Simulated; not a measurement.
# Simulated STM of Ta(110)-(2x2)-Te, hollow site, part 2 of 3

Wanted: filled- and empty-state images of Ta(110)-(2x2)-Te, hollow site.

Plane-wave DFT, LDA, built-in PAW (the session's first sound run).

So far, work function, upper face (eV): step 2 (relaxing the slab) 4.88.

### Step 3. Band densities for the images

This step: plane-wave DFT, LDA, built-in PAW; Tersoff-Hamann images.

In the Tersoff-Hamann model the current follows the density of the states between the Fermi level and the bias, at the tip's place. That density is a faint tail, so the mesh is dense, empty bands are added and converged tightly, and narrow windows give the spectrum.

The input, input.yaml:

```yaml
crystal:
  lattice:
    - [5.7330881731, 0.0, 0.0]
    - [1.911029391, 5.4052073657, 0.0]
    - [0.0, 0.0, 26.7294857125]
  atoms:
    - { symbol: Ta, position: [0.0, 0.0, 0.3180008808] }
    - { symbol: Ta, position: [0.0, 0.5, 0.3180008808] }
    - { symbol: Ta, position: [0.5, 0.0, 0.3180008808] }
    - { symbol: Ta, position: [0.5, 0.5, 0.3180008808] }
    - { symbol: Ta, position: [0.25, 0.25, 0.4055642358] }
    - { symbol: Ta, position: [0.25, 0.75, 0.4055642358] }
    - { symbol: Ta, position: [0.75, 0.25, 0.4055642358] }
    - { symbol: Ta, position: [0.75, 0.75, 0.4055642358] }
    - { symbol: Ta, position: [-0.0001461006, -0.0001461006, 0.4877307019] }
    - { symbol: Ta, position: [-0.0001929711, 0.4998651212, 0.4902642003] }
    - { symbol: Ta, position: [0.4998651212, -0.0001929711, 0.4902642003] }
    - { symbol: Ta, position: [0.4998323801, 0.4998323801, 0.4910266476] }
    - { symbol: Ta, position: [0.2538583851, 0.2538583851, 0.5717003553] }
    - { symbol: Ta, position: [0.227087048, 0.7724297746, 0.571721991] }
    - { symbol: Ta, position: [0.7724297746, 0.227087048, 0.571721991] }
    - { symbol: Ta, position: [0.7453984119, 0.7453984119, 0.5716985152] }
    - { symbol: Te, position: [0.4992626057, 0.4992626057, 0.6487017534] }
kpoints:
  mp_grid: { grid: [12, 12, 1] }
hamiltonian:
  xc: lda
scf:
  occupations: { method: fermi_dirac, width: 0.05 }
  convergence: { dr2_threshold: 1.0e-09 }
  n_extra_bands: 33
efield:
  axis: 3
  dipole_correction: true
  ramp_position: 0.97
  ramp_width: 0.06
output:
  band_densities:
    - { e_range: [-0.05, 0] }
    - { e_range: [-0.4, 0] }
    - { e_range: [-1.2, 0] }
    - { e_range: [0, 0.05] }
    - { e_range: [0, 0.4] }
    - { e_range: [0, 1.2] }
    - { e_range: [-2.0, -1.8] }
    - { e_range: [-1.8, -1.6] }
    - { e_range: [-1.6, -1.4] }
    - { e_range: [-1.4, -1.2] }
    - { e_range: [-1.2, -1.0] }
    - { e_range: [-1.0, -0.8] }
    - { e_range: [-0.8, -0.6] }
    - { e_range: [-0.6, -0.4] }
    - { e_range: [-0.4, -0.2] }
    - { e_range: [-0.2, 0.0] }
    - { e_range: [0.0, 0.2] }
    - { e_range: [0.2, 0.4] }
    - { e_range: [0.4, 0.6] }
    - { e_range: [0.6, 0.8] }
    - { e_range: [0.8, 1.0] }
    - { e_range: [1.0, 1.2] }
    - { e_range: [1.2, 1.4] }
    - { e_range: [1.4, 1.6] }
    - { e_range: [1.6, 1.8] }
    - { e_range: [1.8, 2.0] }
  band_residual_tolerance: 0.0001
  dos: { projected: true, e_range: [-5, 4] }
  write_potential: true
  write_density: true
  volumetric_format: npy
```

Launch:

```sh
dft run input.yaml --threads 4 --pin off --max-ram 12288MiB --backend cpu --events-out ev --progress --plain --runs-dir out
```

Numbers of over 12 decimals in the logs are rounded to 6 here.

Output:

```text
[...]
Crystal: 17 atoms, lattice volume = 828.307 Å³
Basis set: ecut = 420 eV, 16233 PW (Γ)
Bands: 145, of which v1, the nominal top of the filled ones, is band 112 counted from 1 (111 counted from 0)
Symmetry: 2 space group operations
[...]
k-points: 43 of 144 (time reversal used)
[...]
SCF iter   1: F=—  HF=-161741.181788 eV  |F-HF|=—  |Δ(HF+E_count)|=         —  Δρ=6.10e-3  dr2=7.37e0  ethr=1.77e-3  p=0.071 e·Å  D=1.55e-2 V/Å  ΔV_dip=-0.42 eV  dr2_dipole=1.90e0  V_vac-E_F(+/−)=5.03/5.44 eV  ⟨swp⟩=9.2  Hψ=28621  notcnv=0  defer=489
[...]
SCF iter  10: F=-161740.992456 eV  HF=-161740.992456 eV  |F-HF|=1.02e-9  |Δ(HF+E_count)|=   1.02e-8  Δρ=2.18e-7  dr2=3.75e-10  ethr=1.00e-12  p=0.032 e·Å  D=6.91e-3 V/Å  ΔV_dip=-0.18 eV  dr2_dipole=4.67e-13  V_vac-E_F(+/−)=4.90/5.08 eV  ⟨swp⟩=21.2  Hψ=31218  notcnv=0
SCF 1 converged in 10 iterations: F = -161740.992456 eV  dr2 = 3.75e-10
[...]
SCF converged after 10 iterations
Free energy (F): -161740.992456 eV
[...]
Internal energy: -161740.822782 eV  (E = F + TS)
E sigma→0 (E₀):  -161740.907619 eV
Entropy (-TS):   -0.169674 eV (-9.981 meV/atom)
Fermi energy:    3.775887 eV
Dipole field:    D = 0.006910 V/Å  (p = 0.031632 e·Å, saw-weighted, corrected)
Work function:   Φ+ = 4.8970 eV   Φ− = 5.0817 eV
[...]
--- Band table (eV; the first three rows and the last of 43) ---
  k-point 0: bands = [... 108 lower, 3.7927, 4.1054, 4.1452, 4.2959, 4.3655, 4.5260, 4.5617, 5.0366, ... 29 higher]
  k-point 1: bands = [... 108 lower, 3.7674, 4.0191, 4.0850, 4.2841, 4.3372, 4.4867, 4.6171, 4.8932, ... 29 higher]
  k-point 2: bands = [... 108 lower, 3.6547, 3.8336, 3.9213, 4.1444, 4.2319, 4.5099, 4.5695, 4.6811, ... 29 higher]
  k-point 42: bands = [... 108 lower, 3.5752, 3.6702, 3.8401, 3.9208, 3.9210, 3.9895, 4.1213, 4.1525, ... 29 higher]
--- Band densities, each state counted as filled ---
  window                                       electrons  max residual (eV)  cut levels
  e_range: [-0.05, 0]                           0.944444             4.5e-6           0
  e_range: [-0.4, 0]                           10.027778             4.5e-6           0
  e_range: [-1.2, 0]                           29.763889             4.5e-6           0
  e_range: [0, 0.05]                            0.944444             6.0e-6           0
  e_range: [0, 0.4]                             6.944444             4.9e-5           0
  e_range: [0, 1.2]                            15.819444             5.0e-5           0
  e_range: [-2, -1.8]                           2.555556             2.4e-6           0
  e_range: [-1.8, -1.6]                         2.875000             2.4e-6           0
  e_range: [-1.6, -1.4]                         5.972222             2.4e-6           0
  e_range: [-1.4, -1.2]                         4.902778             2.5e-6           0
  e_range: [-1.2, -1]                           5.194444             2.4e-6           0
  e_range: [-1, -0.8]                           4.680556             2.4e-6           0
  e_range: [-0.8, -0.6]                         4.625000             2.4e-6           0
  e_range: [-0.6, -0.4]                         5.236111             2.4e-6           0
  e_range: [-0.4, -0.2]                         5.486111             2.4e-6           0
  e_range: [-0.2, 0]                            4.541667             4.5e-6           0
  e_range: [0, 0.2]                             3.819444             4.8e-5           0
  e_range: [0.2, 0.4]                           3.125000             4.9e-5           0
  e_range: [0.4, 0.6]                           2.569444             5.0e-5           0
  e_range: [0.6, 0.8]                           2.055556             3.5e-5           0
  e_range: [0.8, 1]                             2.319444             3.1e-5           0
  e_range: [1, 1.2]                             1.930556             3.4e-5           0
  e_range: [1.2, 1.4]                           2.111111             3.2e-5           0
  e_range: [1.4, 1.6]                           2.125000             3.1e-5           0
  e_range: [1.6, 1.8]                           2.180556             3.5e-5           0
  e_range: [1.8, 2]                             2.250000             3.4e-5           0
```

Run time: 4.7 min. Hardware: 4 threads of Arm Neoverse V1, shared host; peak memory 6.3 GiB; 19 min of CPU time.

This step gave:

```yaml
energy_at_zero_smearing: -161740.9076 eV
work_function_upper_face: 4.897 eV
work_function_lower_face: 5.082 eV
dipole_along_the_normal: 0.03163 e·Å
decay_constant_at_minus_0p05_v: 1.275 Å⁻¹
decay_constant_at_minus_0p4_v: 1.288 Å⁻¹
decay_constant_at_minus_1p2_v: 1.309 Å⁻¹
decay_constant_at_plus_0p05_v: 1.287 Å⁻¹
decay_constant_at_plus_0p4_v: 1.261 Å⁻¹
decay_constant_at_plus_1p2_v: 1.216 Å⁻¹
step_between_the_vacuum_levels: -0.1847 eV
```

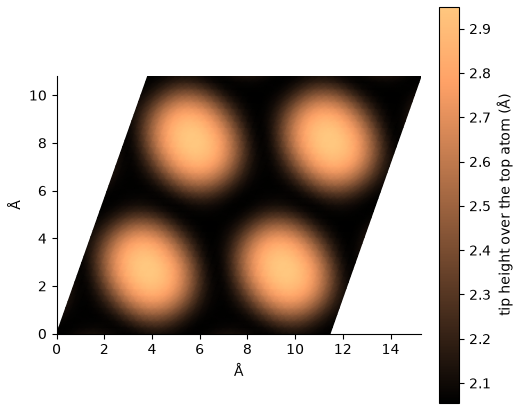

Tip height over the top atom over a1 and a2. Constant current at the density 3.744e-06 e/Å^3, sample bias +0.05 V. The cell is repeated, with its origin at the lower left corner.

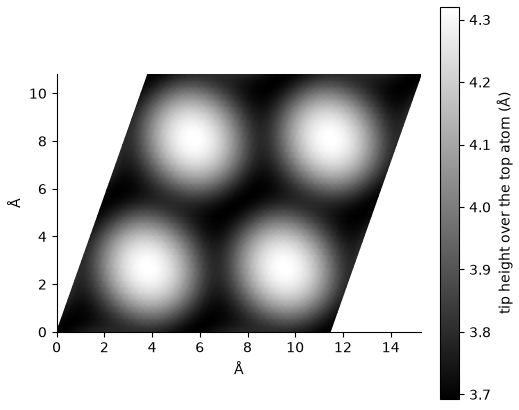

Tip height over the top atom over a1 and a2. Constant current at the density 8.057e-08 e/Å^3, sample bias +0.05 V. The cell is repeated, with its origin at the lower left corner.

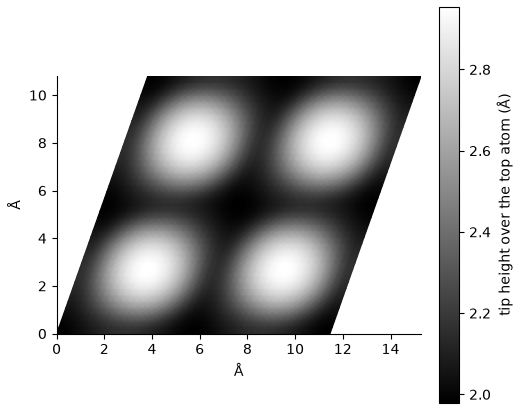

Tip height over the top atom over a1 and a2. Constant current at the density 1.138e-04 e/Å^3, sample bias +1.2 V. The cell is repeated, with its origin at the lower left corner.

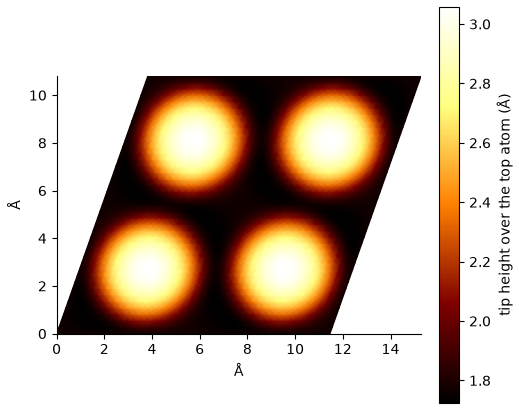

Tip height over the top atom over a1 and a2. Constant current at the density 1.714e-04 e/Å^3, sample bias -1.2 V. The cell is repeated, with its origin at the lower left corner.

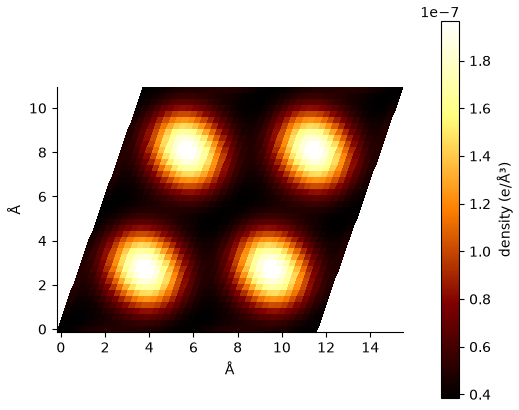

Density over a1 and a2. Constant height 4 Å over the top atom, sample bias +0.05 V. The cell is repeated, with its origin at the lower left corner.

The local density of states 4 A over the top atom by energy, zero at the Fermi level; values in e/(Å³ eV):

```
energy (eV)  mean over the cell  over Te (atom 17)
      -1.90              9.0e-6             2.6e-5
      -1.70              3.4e-6             1.1e-5
      -1.50              3.1e-6             9.6e-6
      -1.30              2.0e-6             5.9e-6
      -1.10              1.6e-6             4.3e-6
      -0.90              3.7e-6             1.0e-5
      -0.70              2.4e-6             6.2e-6
      -0.50              4.0e-6             1.1e-5
      -0.30              2.7e-6             7.8e-6
      -0.10              2.4e-6             6.8e-6
      -0.03              1.4e-6             3.6e-6
       0.03              1.6e-6             3.4e-6
       0.10              1.5e-6             3.5e-6
       0.30              1.8e-6             4.1e-6
       0.50              2.3e-6             3.7e-6
       0.70              1.9e-6             3.5e-6
       0.90              3.6e-6             7.5e-6
       1.10              3.7e-6             9.0e-6
       1.30              4.8e-6             1.1e-5
       1.50              6.5e-6             1.6e-5
       1.70              9.7e-6             2.4e-5
       1.90              9.8e-6             2.3e-5
```

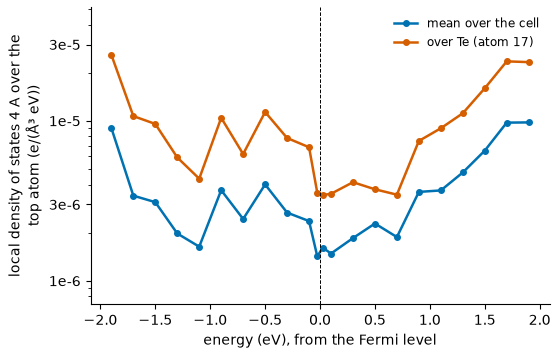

Local density of states 4 A over the top atom, plotted against energy.

States from 0 to 0.4 eV. Planar mean of the window's density against height over the top atom:

```
height over the top atom (Å)  planar mean of the window's density (e/Å³)
                        1.50                                      3.4e-4
                        1.75                                      1.9e-4
                        2.00                                      1.0e-4
                        2.25                                      5.5e-5
                        2.50                                      3.0e-5
                        2.75                                      1.6e-5
                        3.00                                      8.4e-6
                        3.25                                      4.4e-6
                        3.50                                      2.4e-6
                        3.75                                      1.3e-6
                        4.00                                      6.7e-7
                        4.25                                      3.5e-7
                        4.50                                      1.9e-7
                        4.75                                      1.0e-7
                        5.00                                      5.4e-8
                        5.25                                      2.9e-8
                        5.50                                      1.6e-8
                        5.75                                      8.5e-9
                        6.00                                      4.6e-9
                        6.25                                      2.5e-9
                        6.50                                      1.4e-9
                        6.75                                     7.5e-10
                        7.00                                     4.2e-10
                        7.25                                     2.3e-10
```

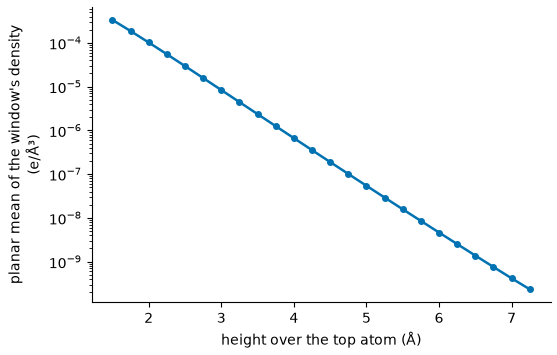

Planar mean of the window's density against height over the top atom.

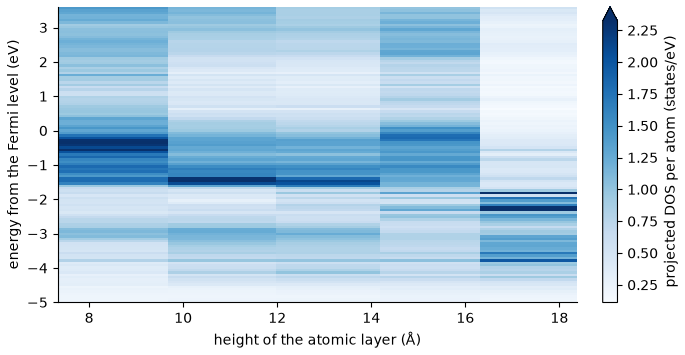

Projected DOS per atom over height of the atomic layer and energy from the Fermi level. Layers: Ta4 Ta4 Ta4 Ta4 Te from below.

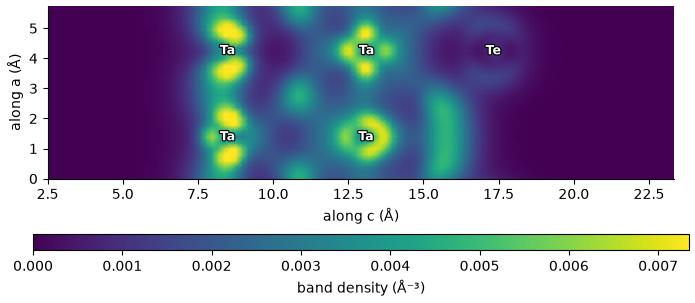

Band density in the ca plane at fractional y = 0.499, with atoms of Ta and Te within 0.2 Å of it. The map starts off the cell's origin, so that atoms lie inside it. The far vacuum is left out of the map.

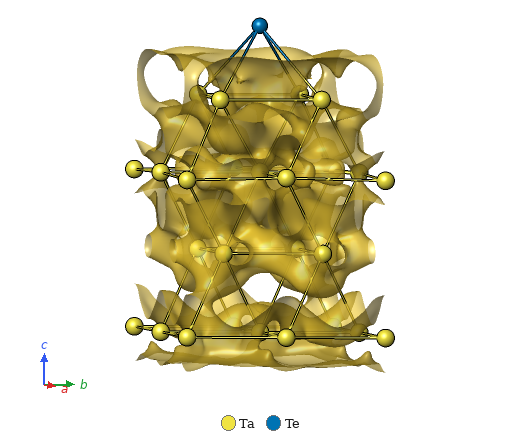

Surface of band density = 0.0025 Å⁻³, which holds about 70 % of the integral of its size.

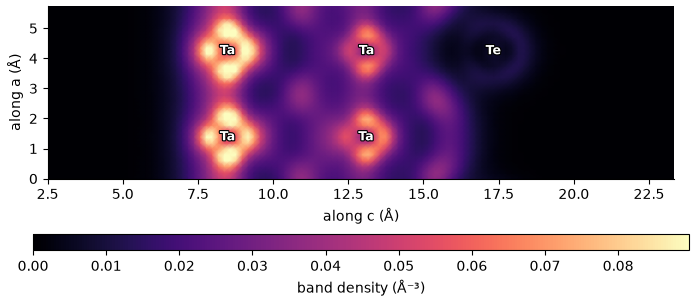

Band density in the ca plane at fractional y = 0.499, with atoms of Ta and Te within 0.2 Å of it. The map starts off the cell's origin, so that atoms lie inside it. The far vacuum is left out of the map.

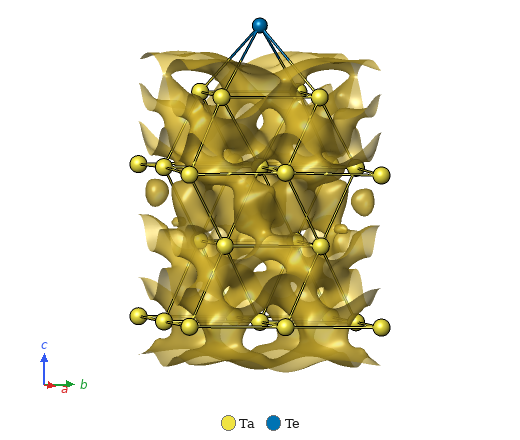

Surface of band density = 0.025 Å⁻³, which holds about 70 % of the integral of its size.

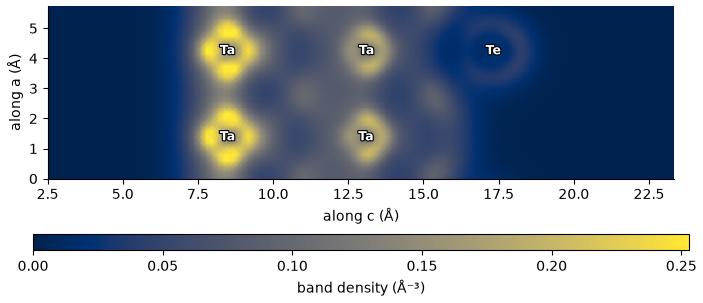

Band density in the ca plane at fractional y = 0.499, with atoms of Ta and Te within 0.2 Å of it. The map starts off the cell's origin, so that atoms lie inside it. The far vacuum is left out of the map.

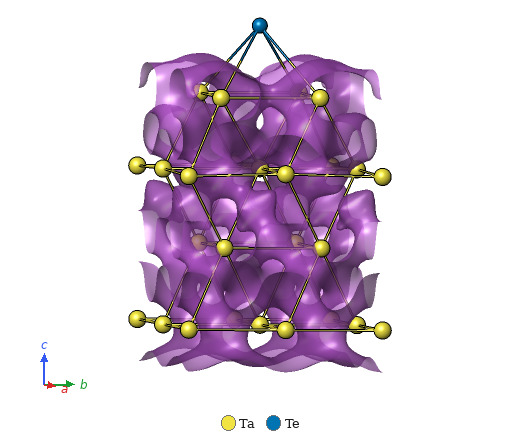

Surface of band density = 0.077 Å⁻³, which holds about 70 % of the integral of its size.

By hand: a state at energy E under a flat barrier decays with κ = 0.512 √(barrier in eV) Å⁻¹. For the window at +0.05 V the mean barrier is 4.90 − (+0.03) = 4.87 eV, so κ = 1.13 Å⁻¹ for states at the zone centre; the fit gives 1.29 Å⁻¹. It is larger, as for states with momentum along the surface, which decay faster.

Over the biases and setpoints the corrugation runs from 0.64 to 1.4 Å.

### Step 4. Another functional: hamiltonian.xc = "r2scan"

This step: plane-wave DFT, r2SCAN, built-in PAW; Tersoff-Hamann images, but for the change named below.

The geometry is kept and the functional is r2SCAN; other changes against the main runs: but for the change named below files and cutoff 420 → 500.

input.yaml, the sections that differ from step 3:

```yaml
hamiltonian:
  xc: r2scan
output:
  band_densities: [{ e_range: [-0.4, 0] }, { e_range: [0, 0.4] }]
  write_potential: true
  write_density: true
  volumetric_format: npy
# crystal, kpoints, scf, efield: as in step 3
```

Output:

```text
[...]
Crystal: 17 atoms, lattice volume = 828.307 Å³
Basis set: ecut = 500 eV, 21017 PW (Γ), exchange–correlation on 180×180×800 points (64 copies of the dense FFT grid, shifted against one another)
Bands: 145, of which v1, the nominal top of the filled ones, is band 112 counted from 1 (111 counted from 0)
Symmetry: 2 space group operations
[...]
k-points: 43 of 144 (time reversal used)
[...]
SCF iter   1: F=—  HF=-166096.814391 eV  |F-HF|=—  |Δ(HF+E_count)|=         —  Δρ=7.10e-3  dr2=8.80e0  dr2_τ=3.33e-1  ethr=1.77e-3  p=0.071 e·Å  D=1.55e-2 V/Å  ΔV_dip=-0.42 eV  dr2_dipole=1.98e0  V_vac-E_F(+/−)=4.81/5.23 eV  ⟨swp⟩=9.4  Hψ=29159  notcnv=0  defer=523
[...]
SCF iter  11: F=-166096.906815 eV  HF=-166096.906815 eV  |F-HF|=1.25e-9  |Δ(HF+E_count)|=  7.28e-10  Δρ=1.09e-7  dr2=2.03e-10  dr2_τ=4.75e-12  ethr=1.00e-12  p=0.038 e·Å  D=8.28e-3 V/Å  ΔV_dip=-0.22 eV  dr2_dipole=1.94e-12  V_vac-E_F(+/−)=4.76/4.99 eV  ⟨swp⟩=15.8  Hψ=25992  notcnv=0
SCF 1 converged in 11 iterations: F = -166096.906815 eV  dr2 = 2.03e-10
[...]
SCF converged after 11 iterations
Free energy (F): -166096.906815 eV
[...]
Internal energy: -166096.746078 eV  (E = F + TS)
E sigma→0 (E₀):  -166096.826447 eV
Entropy (-TS):   -0.160737 eV (-9.455 meV/atom)
Fermi energy:    3.928992 eV
Dipole field:    D = 0.008278 V/Å  (p = 0.037892 e·Å, saw-weighted, corrected)
Work function:   Φ+ = 4.7650 eV   Φ− = 4.9863 eV
[...]
--- Band table (eV; the first three rows and the last of 43) ---
  k-point 0: bands = [... 108 lower, 3.8774, 4.2696, 4.2810, 4.4727, 4.5982, 4.7878, 4.8539, 5.0641, ... 29 higher]
  k-point 1: bands = [... 108 lower, 3.8405, 4.1919, 4.2106, 4.4112, 4.5883, 4.7725, 4.9115, 4.9354, ... 29 higher]
  k-point 2: bands = [... 108 lower, 3.7739, 4.0104, 4.0438, 4.2214, 4.4800, 4.6320, 4.7086, 4.7635, ... 29 higher]
  k-point 42: bands = [... 108 lower, 3.7235, 3.8508, 4.0471, 4.1405, 4.1521, 4.2155, 4.3396, 4.3881, ... 29 higher]
--- Band densities, each state counted as filled ---
  window                                       electrons  max residual (eV)  cut levels
  e_range: [-0.4, 0]                            9.708333             4.3e-6           0
  e_range: [0, 0.4]                             6.777778             1.9e-5           0
```

The job ended after 7.6 min (4 threads; peak memory 9.1 GiB; 31 min of CPU time).

This step gave:

- energy at zero smearing: -166096.8264 eV
- work function, upper face: 4.765 eV
- work function, lower face: 4.986 eV
- dipole along the normal: 0.03789 e·Å
- decay constant at -0.4 V: 1.292 Å⁻¹
- decay constant at +0.4 V: 1.280 Å⁻¹
- step between the vacuum levels: -0.2213 eV

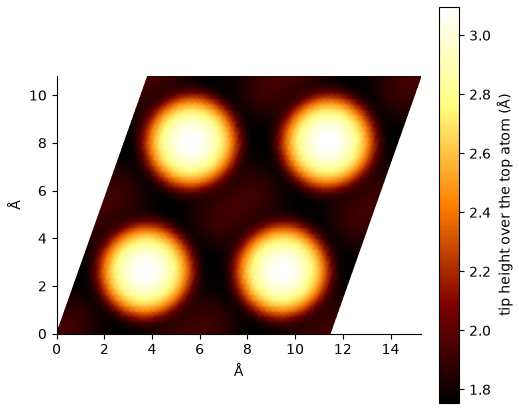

Tip height over the top atom over a1 and a2. Constant current at the density 4.435e-05 e/Å^3, sample bias -0.4 V. The cell is repeated, with its origin at the lower left corner.

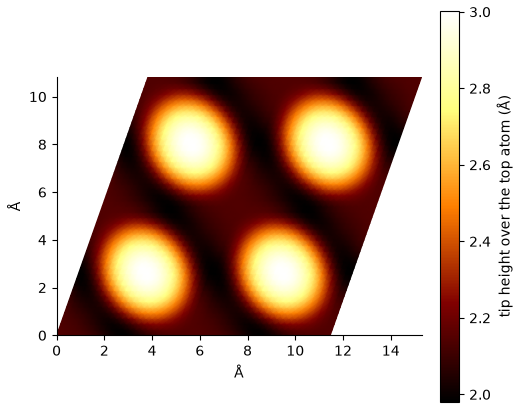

Tip height over the top atom over a1 and a2. Constant current at the density 2.464e-05 e/Å^3, sample bias +0.4 V. The cell is repeated, with its origin at the lower left corner.

The work function comes to 4.76 eV, -0.13 eV from the first level.

(Continued in part 3 of 3.)

[Logs are printed without paths, hosts, clocks, repeated set-up lines and the standing remarks that a program may print on its own settings, such as how far it seeks lower states.]

[Hosts, paths, dates, database ids (printed as entryN), source tags and the programs' standing remarks are cut or masked in the printed files.]
